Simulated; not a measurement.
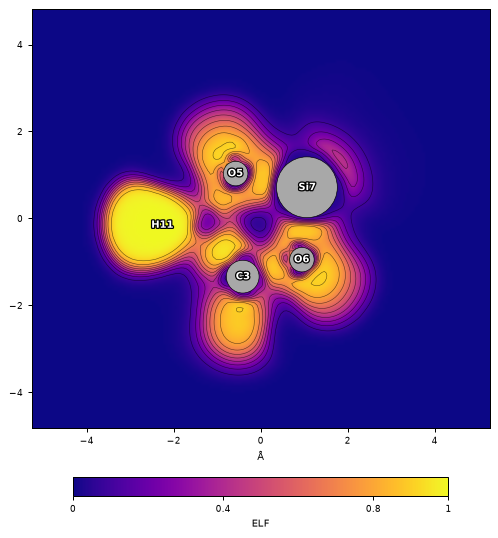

The picture shows: C3H7ClO2Si. Electron localisation function on the plane of atoms O5, Si7 and O6. Grey discs cover the atomic cores.

Geometry: PBE0-D3(BJ)/def2-SVP.

These are results of an electronic-structure code, isolated molecule in a Gaussian basis; Kohn-Sham density functional theory, functional PBE0, not measurements.

The calculation's input:

```
crystal:
  periodic: [false, false, false]
  atoms:
    - {symbol: C, position_ang: [-2.513409, 0.880064, -1.798858]}
    - {symbol: C, position_ang: [1.072185, 1.047222, 0.050010]}
    - {symbol: C, position_ang: [0.053647, 0.794222, 1.171912]}
    - {symbol: Cl, position_ang: [-1.257952, 3.741253, -1.185742]}
    - {symbol: O, position_ang: [0.346864, 1.101147, -1.166183]}
    - {symbol: O, position_ang: [-1.157719, 1.428575, 0.800516]}
    - {symbol: Si, position_ang: [-1.173060, 1.707574, -0.843919]}
    - {symbol: H, position_ang: [-3.496412, 1.272782, -1.499894]}
    - {symbol: H, position_ang: [-2.491461, -0.205016, -1.621186]}
    - {symbol: H, position_ang: [-2.382713, 1.067507, -2.875051]}
    - {symbol: H, position_ang: [1.824682, 0.245961, -0.007359]}
    - {symbol: H, position_ang: [1.601679, 2.004120, 0.212511]}
    - {symbol: H, position_ang: [-0.125038, -0.288891, 1.301000]}
    - {symbol: H, position_ang: [0.404494, 1.198251, 2.134571]}
basis:
  gaussian: {orbitals: def2-SVPD}
hamiltonian: {xc: pbe0}
output: {forces: true, orbitals: {seedname: orbitals}}
```

Launched as:

```sh
dft run input.yaml --threads 4 --pin off --max-ram 7830MiB --events-out events.jsonl --progress --plain --runs-dir runs
```

Read the bonding off the picture.

- Atoms in the plane: C, O, Si and H.
- C–O (1.42 Å): the ELF peaks at about 0.90 between the atoms: a polar covalent bond.
- Si–O (1.67 Å): the ELF peaks at about 0.90 between the atoms; a shared but strongly polarised pair.
- The ELF also peaks beside O6 and O5, away from the bonds: lone-pair regions.

Run time: the run behind this (14 atoms in its input) needed 5.7 s on 4 threads of Arm Neoverse V2. The host was shared with other jobs. The program was a development build.
